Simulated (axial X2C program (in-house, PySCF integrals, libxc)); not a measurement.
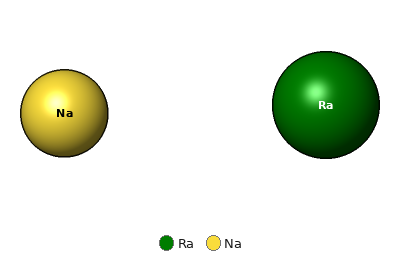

The molecule at the reference distance of 3.875 Å.

# Relativistic diatomic calculation for RaNa⁺

RaNa⁺. The reference is closed-shell RaNa⁺; the roots are vertical excitation energies. The distance is the PBE0 minimum at charge 1. Computed at this level: EOM-EE-CCSD, two-component X2C with atomic mean-field Coulomb and Gaunt terms, Ra dyall-acv3z, Na dyall-acv3z (cores contracted) (axial X2C program (in-house, PySCF integrals, libxc)).

**Input file**
```
{"zs": [88, 11], "q": 1, "bas": ["dyall-acv3z", "dyall-acv3z"], "r0": 3.56, "eom": "ee", "thr": -2.0, "nmax": 88}
```

The line is the task of a batch: nuclear charges, charge, bases, a first guess of the distance and further settings. This report covers the levels named above. The log is that of the reference distance 3.875 Å.

The run was one of a batch that the task file lists, launched with:
```bash
python <driver script> task.json out
```

**Output**
```
two-component X2C + atomic mean field  HF
basis functions 276  fitting functions 1381  grid points 5089
iter        total energy     max residual
   1     -25154.435860161     1.00e+00
   2     -25154.467294468     6.71e-03
   3     -25154.467781422     1.65e-03
   4     -25154.467832045     5.28e-04
   5     -25154.467843823     1.12e-04
   6     -25154.467847061     5.88e-05
   7     -25154.467847777     2.60e-05
   8     -25154.467847922     1.14e-05
   9     -25154.467847948     4.92e-06
  10     -25154.467847955     2.22e-06
  11     -25154.467847956     1.08e-06
converged
one-electron -34457.53868958  Coulomb 9651.97265998  exact exchange -455.05774217  xc functional 0.00000000  nuclear repulsion 132.19188133  atomic mean-field constant -26.03595752
correlated 18  virtual 374  natural virtual 84  E(MP2) -0.451571793  MP2 remainder -0.187266023
iter   CCSD correlation   residual
   1     -0.272929132   1.26e-01
   2     -0.278728708   5.89e-02
   3     -0.279425482   2.43e-02
   4     -0.279198353   8.75e-03
   5     -0.279245147   2.67e-03
   6     -0.279241593   1.05e-03
   7     -0.279246488   4.69e-04
   8     -0.279247372   2.00e-04
   9     -0.279245057   8.16e-05
  10     -0.279245400   3.75e-05
  11     -0.279245201   1.86e-05
  12     -0.279245325   1.02e-05
  13     -0.279245359   4.98e-06
  14     -0.279245347   2.12e-06
(T) -0.004820372090486493  T1 0.0206  D1 0.0594  max T2 0.137
EOM-EE-CCSD roots
2*Omega      energy/Eh   energy/eV  one-particle weight
    0       0.03951421      1.0752      0.981
    0       0.06090782      1.6574      0.965
    0       0.06148479      1.6731      0.966
    0       0.08368992      2.2773      0.895
    0       0.08659295      2.3563      0.929
    2       0.03978284      1.0825      0.980
    2       0.06258071      1.7029      0.964
    2       0.08668029      2.3587      0.929
    2       0.09611945      2.6155      0.903
    4       0.06367333      1.7326      0.962
    4       0.10277307      2.7966      0.918
    4       0.10616825      2.8890      0.858
    6       0.10193035      2.7737      0.930
```

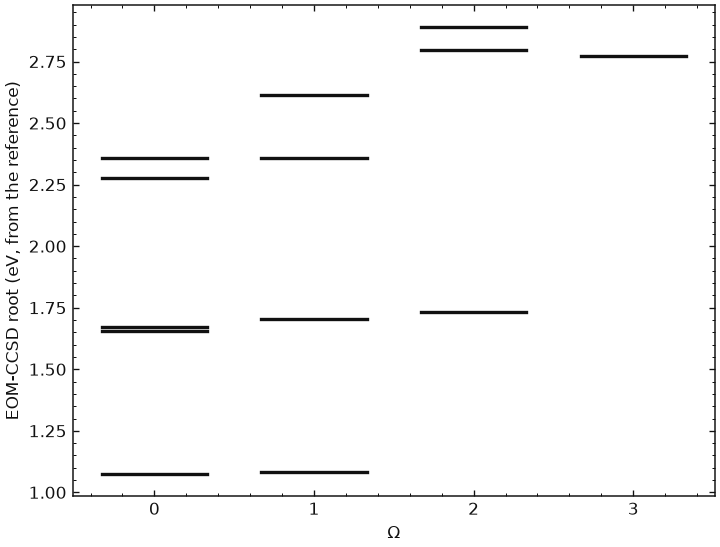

EOM-CCSD roots by Ω at 3.88 Å. The lowest has Ω = 0 and lies at 1.075 eV, with one-particle weight 0.98.

**Summary**

```
                                                                                                           quantity                                                                 value
                                                                                                            outcome                                                             converged
                                                                                   HF energy of the reference RaNa⁺                                                  −25154.46785 hartree
                                                                                  MP2 energy of the reference RaNa⁺                                                  −25154.91942 hartree
CCSD energy of the reference RaNa⁺ (with the MP2 share of the virtual spinors left out of the coupled-cluster step)                                                  −25154.93436 hartree
                                                                              CCSD(T) energy of the reference RaNa⁺                                                  −25154.93918 hartree
                                           T1 diagnostic (spinor form; for a closed shell √2 times the usual value)                                                                 0.021
                                                                                                           hardware  1 thread of Arm Neoverse V2, 24 GiB of memory available, shared host
                                                                                                          wall time                                                                  66 s
                                                                                                        peak memory                                                               1.1 GiB
```
